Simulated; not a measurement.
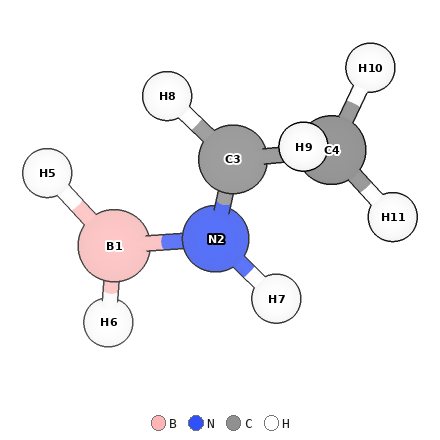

The system is C2H7BN, SMILES B[NH+]=CC, charge +1; the picture shows the reference structure. First axis: dihedral H5–B1–N2–C3. Second axis: dihedral B1–N2–C3–C4. Nothing is relaxed (all other coordinates rigid). The scan uses a 9 × 9 grid. Points are written as (first, second). Energies: kcal/mol, counted from the lowest grid point. Energies and slopes of some neighbouring points disagree (a jump in structure or state, or too coarse a mesh). The dihedral twists a double bond; near 90° a spin-restricted reference is unreliable. Theory: RKS PBE0-D4/def2-TZVP.

Its coordinates:

```xyz
11

B    -0.2419    2.0719   -0.1808
N     0.2832    0.6942   -0.3104
C    -0.2688   -0.3406    0.2412
C     0.2203   -1.7035    0.1340
H    -1.2236    2.1914    0.4721
H     0.3543    2.9302   -0.7328
H     1.1242    0.5252   -0.8587
H    -1.1676   -0.1389    0.8236
H    -0.5874   -2.3298   -0.2691
H     0.3855   -2.0920    1.1483
H     1.1219   -1.8080   -0.4673
```

Range: dihedral H5–B1–N2–C3 from −180 to 140°; dihedral B1–N2–C3–C4 from −180 to 140°.

**What landscape does the calculation give?**

The lowest grid point is at (−180°, −180°). Some other grid points that lie below all their computed neighbours, which need not make them true minima: (−20°, −180°) (1.2 kcal/mol higher); (−180°, 20°) (6.2 kcal/mol higher); (20°, 20°) (7.1 kcal/mol higher). The highest grid point, (100°, 100°), lies 69.4 kcal/mol above the lowest.

```csv
"dihedral B1–N2–C3–C4 ↓, dihedral H5–B1–N2–C3 →",−180,−140,−100,−60,−20,20,60,100,140
140,14.2,16.8,26.1,26.4,17.3,14.1,21.6,28.3,22.1
100,42.6,50.0,66.8,63.3,46.2,44.1,58.9,69.4,54.0
60,28.8,38.3,48.0,40.1,29.4,32.1,44.5,45.7,33.6
20,6.2,9.8,15.2,12.3,7.3,7.1,13.1,14.7,9.3
−20,6.2,9.3,14.7,13.1,7.1,7.3,12.4,15.2,9.8
−60,28.8,33.6,45.7,44.5,32.1,29.4,40.1,48.0,38.3
−100,42.6,54.0,69.3,58.9,44.1,46.2,63.3,66.8,50.0
−140,14.2,22.1,28.3,21.6,14.0,17.3,26.4,26.1,16.8
−180,0.0,4.4,10.8,8.2,1.2,1.2,8.2,10.8,4.4
```

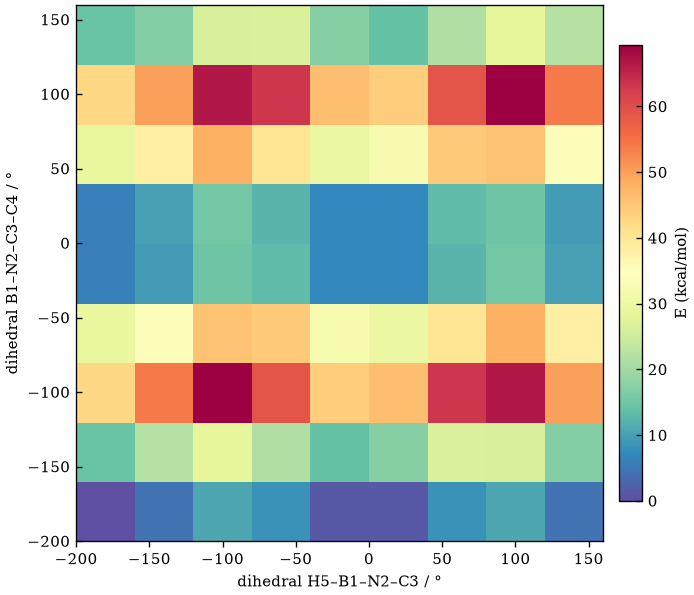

Drawn: one coloured cell a grid point.

Each point was launched as `dft run input.yaml --threads 1 --pin off --max-ram 2560MiB --backend cpu --events-out ev --progress --plain --runs-dir out`. Time for the 81 points that were run: 9.4 min on 1 thread of Arm Neoverse V1, on a shared host.
